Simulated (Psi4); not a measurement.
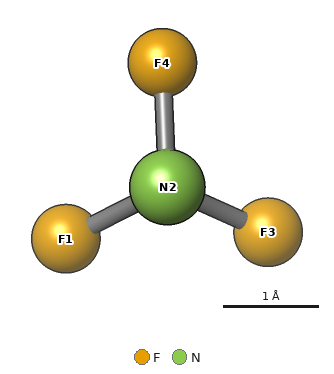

Figure 1. The structure as given in the input (ball-and-stick view, seen at a tilt; atoms are numbered from 1 in the order of the input). Bond lengths as drawn: F–N 1.36 Å.

# Energy and gradient calculation, with input and output: NF3

System: NF3, SMILES FN(F)F.
Method: TPSSh/aug-cc-pVDZ, RKS (Psi4 1.11).

The geometry comes from this level: GFN2-xTB.

**Input file (f3n.py)**
```python
import psi4

psi4.set_memory('1600 MB')
psi4.set_num_threads(1)
psi4.set_output_file('f3n.out', False)

molecule = psi4.geometry("""
0 1
F      0.623050    -0.000560     1.070480
N      0.341300    -0.071640    -0.257040
F     -0.635810    -1.014280    -0.318110
F     -0.328540     1.086490    -0.495330
symmetry c1
""")

psi4.set_options({
    'basis': 'aug-cc-pVDZ',
    'reference': 'rks',
    'scf_type': 'df',
    'guess': 'sap',
})

energy_value = psi4.gradient("tpssh")
print('gradient / Eh bohr^-1')
print(energy_value.np.round(6))
```

Run as:
```bash
python f3n.py
```

**Log**
```
Psi4 1.11 release

gradient() will perform analytic gradient computation.

   => Loading Basis Set <=

    Name: AUG-CC-PVDZ
    Role: ORBITAL
    Keyword: BASIS

         ---------------------------------------------------------
                                   SCF
                              RKS Reference
                        1 Threads,   1525 MiB Core
         ---------------------------------------------------------

  ==> Geometry <==

    Molecular point group: c1
    Full point group: C1

    Geometry (in Angstrom), charge = 0, multiplicity = 1:

       Center              X                  Y                   Z               Mass
    ------------   -----------------  -----------------  -----------------  -----------------
         F            0.647063338885    -0.005603155233     1.052395064088    18.998403162730
         N            0.365313338885    -0.076683155233    -0.275124935912    14.003074004430
         F           -0.611796661115    -1.019323155233    -0.336194935912    18.998403162730
         F           -0.304526661115     1.081446844767    -0.513414935912    18.998403162730

  Running in c1 symmetry.

  Rotational constants: A =      0.35972  B =      0.35957  C =      0.19547 [cm^-1]
  Rotational constants: A =  10784.19363  B =  10779.73080  C =   5859.90055 [MHz]
  Nuclear repulsion =  133.948493292085743

  Charge       = 0
  Multiplicity = 1
  Electrons    = 34
  Nalpha       = 17
  Nbeta        = 17

  ==> Algorithm <==

  SCF Algorithm Type is DF.
  DIIS enabled.
  MOM disabled.
  Fractional occupation disabled.
  Guess Type is SAP.
  Energy threshold   = 1.00e-08
  Density threshold  = 1.00e-08
  Integral threshold = 1.00e-12

  ==> Primary Basis <==

  Basis Set: AUG-CC-PVDZ
    Blend: AUG-CC-PVDZ
    Number of shells: 36
    Number of basis functions: 92
    Number of Cartesian functions: 100
    Spherical Harmonics?: true
    Max angular momentum: 2

  ==> DFT Potential <==

   => LibXC <=

    Version 7.1.2

   => Composite Functional: TPSSH <=

    TPSSh Hyb-GGA Exchange-Correlation Functional

    Deriv               =              1
    GGA                 =           TRUE
    Meta                =           TRUE

    Exchange Hybrid     =           TRUE
    MP2 Hybrid          =          FALSE

   => Exchange Functionals <=

    0.9000   Tao, Perdew, Staroverov & Scuseria

   => Exact (HF) Exchange <=

    0.1000               HF

   => Correlation Functionals <=

    1.0000   Tao, Perdew, Staroverov & Scuseria

   => LibXC Density Thresholds  <==

    XC_HYB_MGGA_XC_TPSSH:  1.00E-15

   => Molecular Quadrature <=

    Radial Scheme          =       TREUTLER
    Pruning Scheme         =           NONE
    Nuclear Scheme         =       TREUTLER

    Blocking Scheme        =         OCTREE
    BS radius alpha        =              1
    Pruning alpha          =              1
    Radial Points          =             75
    Spherical Points       =            302
    Total Points           =          88657
    Total Blocks           =            705
    Max Points             =            256
    Max Functions          =             92
    Weights Tolerance      =       1.00E-15

   => Loading Basis Set <=

    Name: (AUG-CC-PVDZ AUX)
    Role: JKFIT
    Keyword: DF_BASIS_SCF

  ==> Integral Setup <==

  DFHelper Memory: AOs need 0.024 GiB; user supplied 0.562 GiB.
  SCF_SUBTYPE=INCORE selected. In-core MEM_DF algorithm will be used.
  Using in-core AOs.

  ==> MemDFJK: Density-Fitted J/K Matrices <==

    J tasked:                   Yes
    K tasked:                   Yes
    wK tasked:                   No
    Memory [MiB]:               575
    Algorithm:                 Core
    Schwarz Cutoff:           1E-12
    Mask sparsity (%):       0.0000
    Fitting Condition:        1E-10

   => Auxiliary Basis Set <=

  Basis Set: (AUG-CC-PVDZ AUX)
    Blend: AUG-CC-PVDZ-JKFIT
    Number of shells: 112
    Number of basis functions: 344
    Number of Cartesian functions: 404
    Spherical Harmonics?: true
    Max angular momentum: 3

  Cached 100.0% of DFT collocation blocks in 0.555 [GiB].

  Minimum eigenvalue in the overlap matrix is 2.1041886256E-03.
  Reciprocal condition number of the overlap matrix is 3.4251702349E-04.
    Using symmetric orthogonalization.

  ==> Pre-Iterations <==

  ==> SAP guess <==

   => Molecular Quadrature <=

    Radial Scheme          =       TREUTLER
    Pruning Scheme         =           NONE
    Nuclear Scheme         =       TREUTLER

    Blocking Scheme        =         OCTREE
    BS radius alpha        =              1
    Pruning alpha          =              1
    Radial Points          =             75
    Spherical Points       =            302
    Total Points           =          88657
    Total Blocks           =            705
    Max Points             =            256
    Max Functions          =             92
    Weights Tolerance      =       1.00E-15

   -------------------------------------------------------
    Irrep   Nso     Nmo     Nalpha   Nbeta   Ndocc  Nsocc
   -------------------------------------------------------
     A         92      92      17      17      17       0
   -------------------------------------------------------
    Total      92      92      17      17      17       0
   -------------------------------------------------------

  ==> Iterations <==

                           Total Energy        Delta E     RMS |[F,P]|

   @DF-RKS iter   1:  -353.90654660516509   -3.53907e+02   8.58787e-03 ADIIS/DIIS
   @DF-RKS iter   2:  -353.73340299086396    1.73144e-01   1.06718e-02 ADIIS/DIIS
   @DF-RKS iter   3:  -354.11720044539811   -3.83797e-01   2.78617e-03 ADIIS/DIIS
   @DF-RKS iter   4:  -354.13697060582558   -1.97702e-02   6.11330e-04 ADIIS/DIIS
   @DF-RKS iter   5:  -354.13791381784847   -9.43212e-04   7.11533e-05 DIIS
   @DF-RKS iter   6:  -354.13793115987187   -1.73420e-05   4.48728e-06 DIIS
   @DF-RKS iter   7:  -354.13793120419484   -4.43230e-08   1.20806e-06 DIIS
   @DF-RKS iter   8:  -354.13793120367296    5.21879e-10   1.25269e-06 DIIS
   @DF-RKS iter   9:  -354.13793120816001   -4.48705e-09   9.08286e-08 DIIS
   @DF-RKS iter  10:  -354.13793120818536   -2.53522e-11   8.93572e-09 DIIS
  Energy and wave function converged.

  ==> Post-Iterations <==

   Electrons on quadrature grid:
      Ntotal   =   34.0000075538 ; deviation = 7.554e-06

    Orbital Energies [Eh]
    ---------------------

    Doubly Occupied:

       1A    -24.705644     2A    -24.705633     3A    -24.705592
       4A    -14.556331     5A     -1.367801     6A     -1.239738
       7A     -1.239697     8A     -0.815712     9A     -0.625712
      10A     -0.625693    11A     -0.570846    12A     -0.478059
      13A     -0.478028    14A     -0.434577    15A     -0.434552
      16A     -0.417950    17A     -0.337284

    Virtual:

      18A     -0.010460    19A     -0.001404    20A     -0.001343
      21A      0.042394    22A      0.078075    23A      0.081900
      24A      0.081912    25A      0.168827    26A      0.168832
      27A      0.188418    28A      0.188419    29A      0.198368
      30A      0.262880    31A      0.269237    32A      0.281458
      33A      0.281463    34A      0.362769    35A      0.370688
      36A      0.370697    37A      0.602778    38A      0.658818
      39A      0.658855    40A      0.677958    41A      0.677976
      42A      0.811991    43A      0.949947    44A      0.949971
      45A      1.035839    46A      1.178717    47A      1.178820
      48A      1.193312    49A      1.216640    50A      1.238280
      51A      1.238329    52A      1.245613    53A      1.245719
      54A      1.272717    55A      1.297670    56A      1.326422
      57A      1.326431    58A      1.394389    59A      1.394409
      60A      1.623514    61A      1.623624    62A      1.644375
      63A      1.666177    64A      1.666299    65A      1.778372
      66A      1.792067    67A      2.017544    68A      2.098408
      69A      2.098591    70A      2.270689    71A      2.270747
      72A      2.388399    73A      2.460568    74A      2.460666
      75A      3.500470    76A      3.675966    77A      3.676168
      78A      4.356307    79A      4.401177    80A      4.401286
      81A      4.435681    82A      4.460091    83A      4.460189
      84A      4.482051    85A      4.555002    86A      4.555040
      87A      4.611689    88A      4.636140    89A      4.636183
      90A      4.707435    91A      4.731536    92A      4.731581

    Final Occupation by Irrep:
              A
    DOCC [    17 ]
    NA   [    17 ]
    NB   [    17 ]

  @DF-RKS Final Energy:  -354.13793120818536

   => Energetics <=

    Nuclear Repulsion Energy =            133.9484932920857432
    One-Electron Energy =                -757.1393046455133344
    Two-Electron Energy =                 303.5113644788448823
    DFT Exchange-Correlation Energy =     -34.4584843336026836
    Empirical Dispersion Energy =           0.0000000000000000
    VV10 Nonlocal Energy =                  0.0000000000000000
    Total Energy =                       -354.1379312081853641

Computation Completed

Properties will be evaluated at   0.000000,   0.000000,   0.000000 [a0]

Properties computed using the SCF density matrix

 Multipole Moments:

 ------------------------------------------------------------------------------------
     Multipole            Electronic (a.u.)      Nuclear  (a.u.)        Total (a.u.)
 ------------------------------------------------------------------------------------

 L = 1.  Multiply by 2.5417464519 to convert [e a0] to [Debye]
 Dipole X            :         -0.2144207            0.2529465            0.0385258
 Dipole Y            :          0.0451590           -0.0530962           -0.0079372
 Dipole Z            :          0.1616750           -0.1904992           -0.0288241
 Magnitude           :                                                    0.0487654

 ------------------------------------------------------------------------------------

	total time  =          5 seconds =       0.08 minutes

         ------------------------------------------------------------
                                   SCF GRAD
         ------------------------------------------------------------

  ==> Geometry <==

    Molecular point group: c1
    Full point group: C1

    Geometry (in Angstrom), charge = 0, multiplicity = 1:

       Center              X                  Y                   Z               Mass
    ------------   -----------------  -----------------  -----------------  -----------------
         F            0.647063338885    -0.005603155233     1.052395064088    18.998403162730
         N            0.365313338885    -0.076683155233    -0.275124935912    14.003074004430
         F           -0.611796661115    -1.019323155233    -0.336194935912    18.998403162730
         F           -0.304526661115     1.081446844767    -0.513414935912    18.998403162730

  Nuclear repulsion =  133.948493292085743

  ==> Basis Set <==

  Basis Set: AUG-CC-PVDZ
    Blend: AUG-CC-PVDZ
    Number of shells: 36
    Number of basis functions: 92
    Number of Cartesian functions: 100
    Spherical Harmonics?: true
    Max angular momentum: 2

  ==> DFJKGrad: Density-Fitted SCF Gradients <==

    Gradient:                    1
    J tasked:                  Yes
    K tasked:                  Yes
    wK tasked:                  No
    Integrals threads:           1
    Memory [MiB]:             1144
    Schwarz Cutoff:          1E-12
    Fitting Condition:       1E-10

   => Auxiliary Basis Set <=

  Basis Set: (AUG-CC-PVDZ AUX)
    Blend: AUG-CC-PVDZ-JKFIT
    Number of shells: 112
    Number of basis functions: 344
    Number of Cartesian functions: 404
    Spherical Harmonics?: true
    Max angular momentum: 3

  ==> DFT Potential <==

   => LibXC <=

    Version 7.1.2

   => Composite Functional: TPSSH <=

    TPSSh Hyb-GGA Exchange-Correlation Functional

    Deriv               =              1
    GGA                 =           TRUE
    Meta                =           TRUE

    Exchange Hybrid     =           TRUE
    MP2 Hybrid          =          FALSE

   => Exchange Functionals <=

    0.9000   Tao, Perdew, Staroverov & Scuseria

   => Exact (HF) Exchange <=

    0.1000               HF

   => Correlation Functionals <=

    1.0000   Tao, Perdew, Staroverov & Scuseria

   => LibXC Density Thresholds  <==

    XC_HYB_MGGA_XC_TPSSH:  1.00E-15

   => Molecular Quadrature <=

    Radial Scheme          =       TREUTLER
    Pruning Scheme         =           NONE
    Nuclear Scheme         =       TREUTLER

    Blocking Scheme        =         OCTREE
    BS radius alpha        =              1
    Pruning alpha          =              1
    Radial Points          =             75
    Spherical Points       =            302
    Total Points           =          88657
    Total Blocks           =            705
    Max Points             =            256
    Max Functions          =             92
    Weights Tolerance      =       1.00E-15

  -Total Gradient:
     Atom            X                  Y                   Z
    ------   -----------------  -----------------  -----------------
       1        0.000813816124    -0.001965830016    -0.021761295840
       2       -0.032408669586     0.006826291793     0.024464994781
       3        0.017966511810     0.012080937775    -0.002666087077
       4        0.013738570024    -0.017098301652    -0.000117771377

	total time  =          1 seconds =       0.02 minutes
```

**Standard output**
```
gradient / Eh bohr^-1
[[ 0.000814 -0.001966 -0.021761]
 [-0.032409  0.006826  0.024465]
 [ 0.017967  0.012081 -0.002666]
 [ 0.013739 -0.017098 -0.000118]]
```

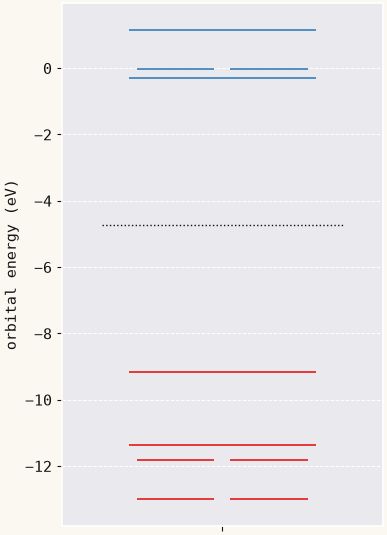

Figure 2. Orbital energies near the frontier; the dotted line parts filled from empty levels, and levels within 0.02 eV of each other stand side by side. Highest filled −9.18 eV, lowest empty −0.28 eV, 8.90 eV apart.

**Results in brief**

| quantity | value |
| --- | --- |
| outcome | converged |
| total energy | −354.137931 hartree |
| basis functions | 92 |
| largest force | 2.117 eV/Å |
| HOMO | −9.18 eV |
| LUMO | −0.28 eV |
| dipole moment | 0.12 D |
| hardware | 1 thread of AMD EPYC (Zen 5), 16 GiB of memory available, shared host |
| wall time | 7.2 s |
| peak memory | 0.79 GiB |
